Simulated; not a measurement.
# Molecular dynamics, with input and output: Ag12Cl (part 1 of 3)

Ag12Cl (slab, 13 atoms in the cell), computed with DFT PBE-D3(BJ), scalar-relativistic, plane waves, PAW, PAW set soft_1, no spin polarisation.

The input holds or restrains some coordinates. It belongs to a series of runs on one base structure; here: dynamics from the start.

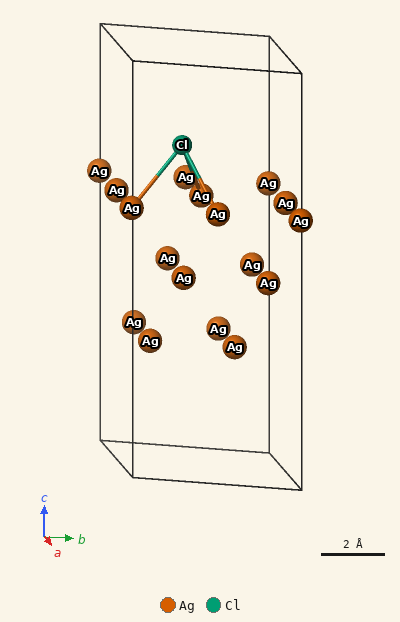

Figure 1. The structure as given in the input (ball-and-stick view of the cell of the calculation, with the vacuum cut short, seen slightly off an axis; bonded neighbours outside the cell are drawn too). An atom can appear more than once, as a periodic image.

Input file:
```yaml
accuracy: low
crystal:
  lattice:
    - [5.784133, 0.0, 0.0]
    - [2.892067, 5.009207, 0.0]
    - [0.0, 0.0, 17.722725]
  atoms:
    - { symbol: Ag, position: [0.1666667, 0.1666667, 0.0564247] }
    - { symbol: Ag, position: [0.6666667, 0.1666667, 0.0564247] }
    - { symbol: Ag, position: [0.1666667, 0.6666667, 0.0564247] }
    - { symbol: Ag, position: [0.6666667, 0.6666667, 0.0564247] }
    - { symbol: Ag, position: [-0.16635726, 0.33307573, 0.18900913] }
    - { symbol: Ag, position: [0.33318227, 0.33356055, 0.19082813] }
    - { symbol: Ag, position: [-0.16608581, 0.83306569, 0.19094914] }
    - { symbol: Ag, position: [0.33307355, 0.83319379, 0.19086721] }
    - { symbol: Ag, position: [0.00315662, -0.00689814, 0.32280278] }
    - { symbol: Ag, position: [0.50002891, -9.593e-05, 0.32088468] }
    - { symbol: Ag, position: [0.00274644, 0.50345786, 0.32274232] }
    - { symbol: Ag, position: [0.49505084, 0.50254467, 0.32263697] }
    - { symbol: Cl, position: [0.84628262, 0.32217938, 0.4363892] }
basis:
  ecutwfc: 420.0
kpoints:
  mp_grid: { grid: [3, 3, 1] }
hamiltonian:
  xc: pbe
  dispersion: d3bj
  pseudopotentials: { kind: paw, paw: { folder: soft_1 } }
scf:
  occupations: { method: fermi_dirac, width: 0.15 }
  lower_state_search: "off"
md:
  timestep: 2
  n_steps: 260
  ensemble: nvt_langevin
  temperature: 900.0
  initial_velocities: maxwell_boltzmann
  seed: 217403
  friction: 0.01
  constraints: [{ sites: [0, 1, 2, 3] }]
```

Hardware: 4 threads of Arm Neoverse V2, 24 GiB of memory available, shared host.

Run as:
```bash
dft run input.yaml --threads 4 --pin off --max-ram 10240MiB --backend cpu --events-out ev --progress --plain --runs-dir out
```

Log:
```
Warning: md: disabling space-group detection — thermal motion breaks the input geometry's symmetry, so no spatial operation reduces the k-mesh or symmetrises the density; time reversal is kept, so that k and −k are solved as one point where they differ and the mesh holds both, and exact exchange and, on two spinor components, a DFT+U term hold to it where the run has them: on two components no moment then forms, and a state that bears one, which a typed moment (crystal.atoms[].spin; refused beside efield: under a hybrid functional) reaches, can lie lower, under hf by electronvolts; crystal.symmetry.detect: false (a key that needs symmetry detection or time reversal refuses this as the deck is read) with time_reversal: false beside it drops time reversal too
band count auto-derived: 145 (N_el = 235.0; filled up to band 118; 141 by the electrons, moments and atoms)
Engine: dft, aarch64-unknown-linux-gnu
Pseudopotentials: kind: paw
Pseudopotential: Ag, paw, valence charge 19, recommended cutoff 420 eV (normal), [file]
Pseudopotential: Cl, paw, valence charge 7, recommended cutoff 420 eV (normal), [file]
Functional definition: PBE
  parameter kappa = 0.804
  parameter beta = 0.06672455060314922
  exchange = pbe_x(kappa = kappa, mu = beta*pi^2/3)
  correlation = pbe_c(beta = beta)
Crystal: 13 atoms, lattice volume = 513.497 Å³
Basis set: ecut = 420 eV, 10079 PW (Γ), exchange–correlation on 80×80×240 points (8 copies of the dense FFT grid, shifted against one another)
Bands: 145, of which v1, the nominal top of the filled ones, is band 118 counted from 1 (117 counted from 0)
Symmetry: 1 space group operations
k-points: 5 of 9 (time reversal used)
Non-local potential: Ag, projectors of the file, l = 0: 3, l = 1: 2, l = 2: 2, l = 3: 1
Non-local potential: Cl, projectors of the file, l = 0: 2, l = 1: 2, l = 2: 1
PAW form: soft (Blöchl's): semilocal exchange-correlation on the pseudo side does not see the compensation charge
PAW one-centre angular grid: Ag, 590 points (default); XC on 64 Gauss nodes
PAW one-centre angular grid: Cl, 110 points (default); XC on 64 Gauss nodes
Initial density: superposition of atomic densities (neutral atoms: chi_scale 0, normalization atom)
Initial wavefunctions: pseudopotential atomic-orbital guess
Functional: x = pbe(κ = 0.804, μ = 0.2195149727645171), c = pbe(β = 0.06672455060314922)
SCF iter   1: F=—  HF=-92173.422739 eV  |F-HF|=—  |Δ(HF+E_count)|=         —  Δρ=4.10e-2  dr2=1.08e1  ethr=3.10e-3  ⟨swp⟩=6.2  Hψ=2919  notcnv=0  defer=41
preconditioner: auto → LDOS  [metal: Δε(μ)=0.163 eV  Ē_g=9.363 eV  σ=0.150 eV  W_gap=0.26  n_scr=108 (ndim 8)  ℏωp=19.3 eV  f_vac=0.516  D(μ)=6.58/eV (n_scr^D=38)  β→1.0]
SCF iter   2: F=—  HF=-92173.311572 eV  |F-HF|=—  |Δ(HF+E_count)|=   1.11e-1  Δρ=4.91e-2  dr2=9.85e0  ethr=3.10e-3  ⟨swp⟩=3.0  Hψ=1747  notcnv=0  defer=69
SCF iter   3: F=—  HF=-92170.555760 eV  |F-HF|=—  |Δ(HF+E_count)|=    2.76e0  Δρ=3.70e-3  dr2=8.80e-2  ethr=3.10e-3  ⟨swp⟩=2.2  Hψ=1394  notcnv=0  defer=71
SCF iter   4: F=—  HF=-92170.563873 eV  |F-HF|=—  |Δ(HF+E_count)|=   8.11e-3  Δρ=1.93e-3  dr2=1.82e-2  ethr=3.74e-5  ⟨swp⟩=2.6  Hψ=1397  notcnv=0  defer=71
SCF iter   5: F=—  HF=-92170.562525 eV  |F-HF|=—  |Δ(HF+E_count)|=   1.35e-3  Δρ=6.05e-4  dr2=1.51e-3  ethr=7.73e-6  ⟨swp⟩=2.0  Hψ=1222  notcnv=0  defer=71
SCF iter   6: F=—  HF=-92170.563262 eV  |F-HF|=—  |Δ(HF+E_count)|=   7.37e-4  Δρ=1.71e-4  dr2=1.66e-4  ethr=6.41e-7  ⟨swp⟩=2.4  Hψ=1238  notcnv=0  defer=71
SCF iter   7: F=—  HF=-92170.563280 eV  |F-HF|=—  |Δ(HF+E_count)|=   1.80e-5  Δρ=5.84e-5  dr2=4.02e-5  ethr=7.08e-8  ⟨swp⟩=2.0  Hψ=999  notcnv=0  defer=71
SCF iter   8: F=—  HF=-92170.563195 eV  |F-HF|=—  |Δ(HF+E_count)|=   8.50e-5  Δρ=1.60e-5  dr2=1.59e-6  ethr=1.71e-8  ⟨swp⟩=2.0  Hψ=994  notcnv=0  defer=71
SCF iter   9: F=—  HF=-92170.563358 eV  |F-HF|=—  |Δ(HF+E_count)|=   1.63e-4  Δρ=6.83e-6  dr2=3.68e-7  ethr=6.76e-10  ⟨swp⟩=3.0  Hψ=1380  notcnv=0  defer=73
SCF iter  10: F=—  HF=-92170.563358 eV  |F-HF|=—  |Δ(HF+E_count)|=   1.37e-9  Δρ=1.95e-6  dr2=3.70e-8  ethr=1.57e-10  ⟨swp⟩=2.0  Hψ=995  notcnv=0  defer=73
SCF iter  11: F=-92170.563358 eV  HF=-92170.563358 eV  |F-HF|=1.86e-9  |Δ(HF+E_count)|=  3.49e-10  Δρ=7.56e-7  dr2=5.00e-9  ethr=5.53e-12  ⟨swp⟩=5.0  Hψ=2382  notcnv=0
SCF 1 converged in 11 iterations: F = -92170.563358 eV  dr2 = 5.00e-9
  greatest PAW one-centre occupation: 1.001 electrons in one spin orbital (limit 2), on the Ag atom at site 4 (counted from 0), in its partial waves of l = 0
md step     0: t =     0.00 fs  T =   900.0 K  F+E_penalty+E_count = -92170.56335808 eV  E_kin = 1.047006 eV  (11 SCF iters)
Initial density: handed on by an earlier stage of this run
Initial wavefunctions: those handed on with the density
iter 1 solved again at ethr=6.83e-7 eV; its pass at ethr=3.10e-3 eV (dr2=1.61e-3 eV) is discarded
SCF iter   1: F=—  HF=-92170.562122 eV  |F-HF|=—  |Δ(HF+E_count)|=         —  Δρ=3.70e-4  dr2=1.64e-3  ethr=6.83e-7  ⟨swp⟩=4.2  Hψ=3939  notcnv=0
preconditioner: auto → LDOS  [metal: Δε(μ)=0.256 eV  Ē_g=9.864 eV  σ=0.150 eV  W_gap=0.40  n_scr=108 (ndim 8)  ℏωp=19.3 eV  f_vac=0.517  D(μ)=5.57/eV (n_scr^D=24)  β→1.0]
SCF iter   2: F=—  HF=-92170.561953 eV  |F-HF|=—  |Δ(HF+E_count)|=   1.69e-4  Δρ=2.60e-4  dr2=5.20e-4  ethr=6.83e-7  ⟨swp⟩=2.8  Hψ=1081  notcnv=0
SCF iter   3: F=—  HF=-92170.561820 eV  |F-HF|=—  |Δ(HF+E_count)|=   1.32e-4  Δρ=7.59e-5  dr2=5.12e-5  ethr=2.21e-7  ⟨swp⟩=2.8  Hψ=1082  notcnv=0
SCF iter   4: F=—  HF=-92170.561840 eV  |F-HF|=—  |Δ(HF+E_count)|=   1.98e-5  Δρ=1.79e-5  dr2=2.94e-6  ethr=2.18e-8  ⟨swp⟩=3.0  Hψ=1226  notcnv=0
SCF iter   5: F=—  HF=-92170.561917 eV  |F-HF|=—  |Δ(HF+E_count)|=   7.71e-5  Δρ=4.79e-6  dr2=1.78e-7  ethr=1.25e-9  ⟨swp⟩=2.8  Hψ=1255  notcnv=0
SCF iter   6: F=—  HF=-92170.561917 eV  |F-HF|=—  |Δ(HF+E_count)|=   7.99e-8  Δρ=2.18e-6  dr2=2.67e-8  ethr=7.59e-11  ⟨swp⟩=2.0  Hψ=1073  notcnv=0
SCF iter   7: F=-92170.561917 eV  HF=-92170.561917 eV  |F-HF|=8.73e-10  |Δ(HF+E_count)|=   7.83e-9  Δρ=6.43e-7  dr2=2.29e-9  ethr=5.53e-12  ⟨swp⟩=5.0  Hψ=2467  notcnv=0
SCF 2 converged in 7 iterations: F = -92170.561917 eV  dr2 = 2.29e-9
md step     1: t =     2.00 fs  T =   912.6 K  F+E_penalty+E_count = -92170.56191734 eV  E_kin = 1.061630 eV  (7 SCF iters)
[... from here on the SCF iterations and repeated set-up lines of each step are left out, up to the last step ...]
md step     2: t =     4.00 fs  T =   965.1 K  F+E_penalty+E_count = -92170.55486971 eV  E_kin = 1.122785 eV  (7 SCF iters)
md step     3: t =     6.00 fs  T =   948.4 K  F+E_penalty+E_count = -92170.54228541 eV  E_kin = 1.103344 eV  (7 SCF iters)
md step     4: t =     8.00 fs  T =   871.9 K  F+E_penalty+E_count = -92170.52555604 eV  E_kin = 1.014347 eV  (7 SCF iters)
md step     5: t =    10.00 fs  T =   738.3 K  F+E_penalty+E_count = -92170.50640572 eV  E_kin = 0.858852 eV  (5 SCF iters)
md step     6: t =    12.00 fs  T =   745.8 K  F+E_penalty+E_count = -92170.48515747 eV  E_kin = 0.867620 eV  (5 SCF iters)
md step     7: t =    14.00 fs  T =   714.2 K  F+E_penalty+E_count = -92170.46206329 eV  E_kin = 0.830838 eV  (4 SCF iters)
md step     8: t =    16.00 fs  T =   604.5 K  F+E_penalty+E_count = -92170.43850630 eV  E_kin = 0.703273 eV  (5 SCF iters)
md step     9: t =    18.00 fs  T =   616.7 K  F+E_penalty+E_count = -92170.41344707 eV  E_kin = 0.717437 eV  (4 SCF iters)
md step    10: t =    20.00 fs  T =   593.8 K  F+E_penalty+E_count = -92170.38613278 eV  E_kin = 0.690769 eV  (6 SCF iters)
md step    11: t =    22.00 fs  T =   606.0 K  F+E_penalty+E_count = -92170.35716778 eV  E_kin = 0.704955 eV  (5 SCF iters)
md step    12: t =    24.00 fs  T =   626.8 K  F+E_penalty+E_count = -92170.32559054 eV  E_kin = 0.729138 eV  (5 SCF iters)
md step    13: t =    26.00 fs  T =   636.3 K  F+E_penalty+E_count = -92170.29067953 eV  E_kin = 0.740205 eV  (4 SCF iters)
md step    14: t =    28.00 fs  T =   568.6 K  F+E_penalty+E_count = -92170.25280444 eV  E_kin = 0.661468 eV  (5 SCF iters)
md step    15: t =    30.00 fs  T =   545.4 K  F+E_penalty+E_count = -92170.21578294 eV  E_kin = 0.634446 eV  (5 SCF iters)
md step    16: t =    32.00 fs  T =   545.7 K  F+E_penalty+E_count = -92170.18199254 eV  E_kin = 0.634887 eV  (5 SCF iters)
md step    17: t =    34.00 fs  T =   522.9 K  F+E_penalty+E_count = -92170.14869740 eV  E_kin = 0.608304 eV  (5 SCF iters)
md step    18: t =    36.00 fs  T =   546.8 K  F+E_penalty+E_count = -92170.11441153 eV  E_kin = 0.636135 eV  (4 SCF iters)
md step    19: t =    38.00 fs  T =   473.5 K  F+E_penalty+E_count = -92170.08115341 eV  E_kin = 0.550829 eV  (5 SCF iters)
md step    20: t =    40.00 fs  T =   462.0 K  F+E_penalty+E_count = -92170.05033117 eV  E_kin = 0.537446 eV  (6 SCF iters)
md step    21: t =    42.00 fs  T =   405.1 K  F+E_penalty+E_count = -92170.02302770 eV  E_kin = 0.471257 eV  (4 SCF iters)
md step    22: t =    44.00 fs  T =   394.4 K  F+E_penalty+E_count = -92170.00324700 eV  E_kin = 0.458844 eV  (5 SCF iters)
md step    23: t =    46.00 fs  T =   358.7 K  F+E_penalty+E_count = -92169.98998792 eV  E_kin = 0.417319 eV  (4 SCF iters)
md step    24: t =    48.00 fs  T =   327.6 K  F+E_penalty+E_count = -92169.98171732 eV  E_kin = 0.381160 eV  (5 SCF iters)
md step    25: t =    50.00 fs  T =   269.0 K  F+E_penalty+E_count = -92169.97865735 eV  E_kin = 0.312890 eV  (5 SCF iters)
md step    26: t =    52.00 fs  T =   406.3 K  F+E_penalty+E_count = -92169.98123284 eV  E_kin = 0.472694 eV  (4 SCF iters)
md step    27: t =    54.00 fs  T =   405.6 K  F+E_penalty+E_count = -92169.98853127 eV  E_kin = 0.471860 eV  (5 SCF iters)
md step    28: t =    56.00 fs  T =   403.3 K  F+E_penalty+E_count = -92169.99727281 eV  E_kin = 0.469193 eV  (5 SCF iters)
md step    29: t =    58.00 fs  T =   354.8 K  F+E_penalty+E_count = -92170.00546301 eV  E_kin = 0.412784 eV  (5 SCF iters)
md step    30: t =    60.00 fs  T =   324.2 K  F+E_penalty+E_count = -92170.01097675 eV  E_kin = 0.377177 eV  (6 SCF iters)
md step    31: t =    62.00 fs  T =   390.9 K  F+E_penalty+E_count = -92170.01711806 eV  E_kin = 0.454717 eV  (4 SCF iters)
md step    32: t =    64.00 fs  T =   424.7 K  F+E_penalty+E_count = -92170.02614361 eV  E_kin = 0.494073 eV  (5 SCF iters)
md step    33: t =    66.00 fs  T =   468.9 K  F+E_penalty+E_count = -92170.03521493 eV  E_kin = 0.545444 eV  (5 SCF iters)
md step    34: t =    68.00 fs  T =   435.2 K  F+E_penalty+E_count = -92170.04533972 eV  E_kin = 0.506241 eV  (5 SCF iters)
md step    35: t =    70.00 fs  T =   482.6 K  F+E_penalty+E_count = -92170.05447115 eV  E_kin = 0.561464 eV  (5 SCF iters)
md step    36: t =    72.00 fs  T =   529.2 K  F+E_penalty+E_count = -92170.05931771 eV  E_kin = 0.615623 eV  (5 SCF iters)
md step    37: t =    74.00 fs  T =   492.5 K  F+E_penalty+E_count = -92170.06098925 eV  E_kin = 0.572981 eV  (4 SCF iters)
md step    38: t =    76.00 fs  T =   510.0 K  F+E_penalty+E_count = -92170.06370147 eV  E_kin = 0.593353 eV  (4 SCF iters)
md step    39: t =    78.00 fs  T =   588.3 K  F+E_penalty+E_count = -92170.06642695 eV  E_kin = 0.684438 eV  (4 SCF iters)
md step    40: t =    80.00 fs  T =   553.3 K  F+E_penalty+E_count = -92170.06776310 eV  E_kin = 0.643643 eV  (7 SCF iters)
md step    41: t =    82.00 fs  T =   483.9 K  F+E_penalty+E_count = -92170.06866319 eV  E_kin = 0.562957 eV  (5 SCF iters)
md step    42: t =    84.00 fs  T =   454.2 K  F+E_penalty+E_count = -92170.06732776 eV  E_kin = 0.528354 eV  (5 SCF iters)
md step    43: t =    86.00 fs  T =   488.9 K  F+E_penalty+E_count = -92170.06583086 eV  E_kin = 0.568761 eV  (5 SCF iters)
md step    44: t =    88.00 fs  T =   510.8 K  F+E_penalty+E_count = -92170.06645466 eV  E_kin = 0.594189 eV  (5 SCF iters)
md step    45: t =    90.00 fs  T =   445.4 K  F+E_penalty+E_count = -92170.06531613 eV  E_kin = 0.518135 eV  (5 SCF iters)
md step    46: t =    92.00 fs  T =   475.9 K  F+E_penalty+E_count = -92170.06015832 eV  E_kin = 0.553684 eV  (5 SCF iters)
md step    47: t =    94.00 fs  T =   525.4 K  F+E_penalty+E_count = -92170.05210154 eV  E_kin = 0.611248 eV  (4 SCF iters)
md step    48: t =    96.00 fs  T =   527.0 K  F+E_penalty+E_count = -92170.04596603 eV  E_kin = 0.613046 eV  (5 SCF iters)
md step    49: t =    98.00 fs  T =   550.9 K  F+E_penalty+E_count = -92170.04214706 eV  E_kin = 0.640841 eV  (5 SCF iters)
md step    50: t =   100.00 fs  T =   489.5 K  F+E_penalty+E_count = -92170.03742925 eV  E_kin = 0.569498 eV  (7 SCF iters)
md step    51: t =   102.00 fs  T =   441.1 K  F+E_penalty+E_count = -92170.03388089 eV  E_kin = 0.513160 eV  (4 SCF iters)
md step    52: t =   104.00 fs  T =   391.5 K  F+E_penalty+E_count = -92170.03406380 eV  E_kin = 0.455488 eV  (5 SCF iters)
md step    53: t =   106.00 fs  T =   394.1 K  F+E_penalty+E_count = -92170.03963566 eV  E_kin = 0.458473 eV  (5 SCF iters)
md step    54: t =   108.00 fs  T =   423.1 K  F+E_penalty+E_count = -92170.04816326 eV  E_kin = 0.492246 eV  (5 SCF iters)
md step    55: t =   110.00 fs  T =   350.1 K  F+E_penalty+E_count = -92170.05818428 eV  E_kin = 0.407294 eV  (4 SCF iters)
md step    56: t =   112.00 fs  T =   440.3 K  F+E_penalty+E_count = -92170.06829387 eV  E_kin = 0.512206 eV  (5 SCF iters)
md step    57: t =   114.00 fs  T =   492.0 K  F+E_penalty+E_count = -92170.07964605 eV  E_kin = 0.572394 eV  (5 SCF iters)
md step    58: t =   116.00 fs  T =   487.2 K  F+E_penalty+E_count = -92170.09046727 eV  E_kin = 0.566728 eV  (4 SCF iters)
md step    59: t =   118.00 fs  T =   532.9 K  F+E_penalty+E_count = -92170.09749249 eV  E_kin = 0.619978 eV  (5 SCF iters)
md step    60: t =   120.00 fs  T =   529.3 K  F+E_penalty+E_count = -92170.10165370 eV  E_kin = 0.615744 eV  (7 SCF iters)
md step    61: t =   122.00 fs  T =   517.6 K  F+E_penalty+E_count = -92170.10285407 eV  E_kin = 0.602141 eV  (4 SCF iters)
md step    62: t =   124.00 fs  T =   467.8 K  F+E_penalty+E_count = -92170.10018301 eV  E_kin = 0.544232 eV  (5 SCF iters)
md step    63: t =   126.00 fs  T =   516.5 K  F+E_penalty+E_count = -92170.09517049 eV  E_kin = 0.600878 eV  (4 SCF iters)
```

Cost: the PBE-D3(BJ) dynamics run behind this (13 atoms in its input) took 25 min (wall time) on 4 threads of Arm Neoverse V2. The machine was shared, and the program was a development build.
